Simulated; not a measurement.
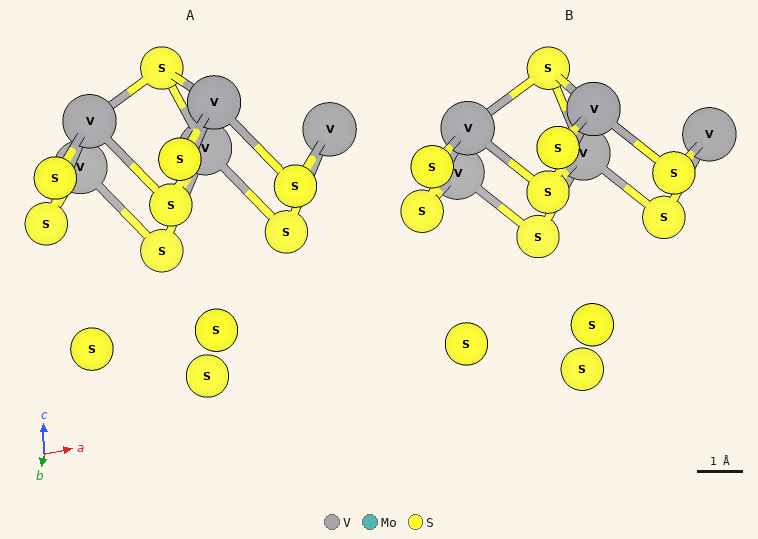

Two geometries of crystalline V3MoS8 (a generated structure, set up in P1) (coarse preliminary run), drawn at one scale. One is the start of a relaxation, the other its converged end. A ball-and-stick model of the atoms within 4.2 Å of the atom that moves most (axes of the cell of the calculation), seen from a free direction.

Computed with an electronic-structure code, DFT PBE, scalar-relativistic, plane waves, PAW. Settings: plane-wave cutoff 420 eV; k-point mesh 6 × 6 × 1; occupations gaussian; smearing width 0.2 eV; collinear spin; cell and atoms relaxed; force threshold 0.025 eV/Å; at most 60 steps.

> Which one is relaxed?

Structure B is the relaxed one. Over 4 accepted moves (5 points after the start) the energy falls by 191 meV per atom. The largest force component goes from 4.2 to 0.013 eV/Å. Pressure: 1.06 GPa at the start and 0.05 GPa at the end. At 1 point the geometry stayed and the basis and grid were re-selected for the new cell (energy shift of less than 0.05 meV per atom at most each time). An S atom moves most relative to the cell: 0.27 Å along [−2 −1 1]. Largest moves by element: S 0.27 Å, V 0.19 Å, Mo 0.11 Å. The volume changes by −0.8 %, with a 3.156 → 3.179 Å (+0.8 %), b 3.240 → 3.179 Å (−1.9 %), c 27.070 → 27.180 Å (+0.4 %), α 90.6° → 90.2°, β 90.7° → 90.3°, γ 119.9° → 120.0°. Among the contacts that change: S–V 2.687 → 2.359 Å, S–V 2.637 → 2.360 Å, S–V 2.113 → 2.362 Å, S–V 2.385 → 2.362 Å. Among the angles between lasting bonds that change: S–V–S 72.0° → 84.7°, V–S–V 72.0° → 84.7°, S–V–S 74.0° → 84.7°. The space group stays P1 (No. 1).

Limits of the set-up: layers or molecules are held without a dispersion correction, so their spacing is unreliable.

The PBE cell relaxation behind this (12 atoms in its input) took 2.1 min of wall time on 4 threads of Intel Xeon 6975P-C (Granite Rapids), with a peak memory of 1.1 GiB. Command: `dft run input.yaml --threads 4 --pin off --max-ram 8192MiB --backend cpu --events-out ev --progress --plain --runs-dir out`. The host was shared, and the program was a development build.
